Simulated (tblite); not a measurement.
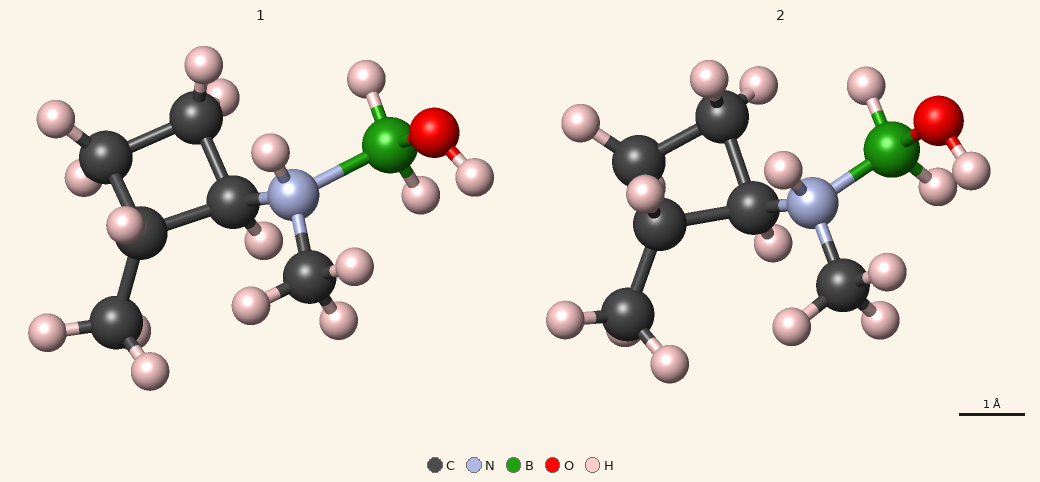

Two geometries of C₆H₁₆BNO, drawn at one scale. One is the start of a relaxation, the other its converged end. The picture is a ball-and-stick view, seen at a tilt.

Method: tblite 0.8.0, GFN2-xTB geometry optimisation, gas phase. 

Which one is relaxed?

Structure 1 is the relaxed one. The largest move after the best rigid fit is that of an H atom, 0.75 Å. Largest moves by element: H 0.75 Å, C 0.36 Å, O 0.31 Å, B 0.30 Å, N 0.13 Å. Among the contacts that change: B–N 1.539 → 1.756 Å, B–O 1.478 → 1.420 Å, H–O 0.992 → 0.954 Å, C–H 1.122 → 1.089 Å. Bond angles that change, for instance: N–C–H 118.1° → 107.4°, H–C–H 117.8° → 108.7°, N–B–H 112.2° → 103.0°. Among other motions, torsion angles change about C–C by about 25°, B–O by about 20°, C–C by about 20°. The energy falls by 120.4 kJ/mol in 116 geometry steps.

Timing: the GFN2-xTB geometry optimisation behind this (25 atoms in its input) took 1 s of wall time on one thread of Arm Neoverse V1, with a peak memory of 0.18 GiB. The host was shared, so the time is rough.
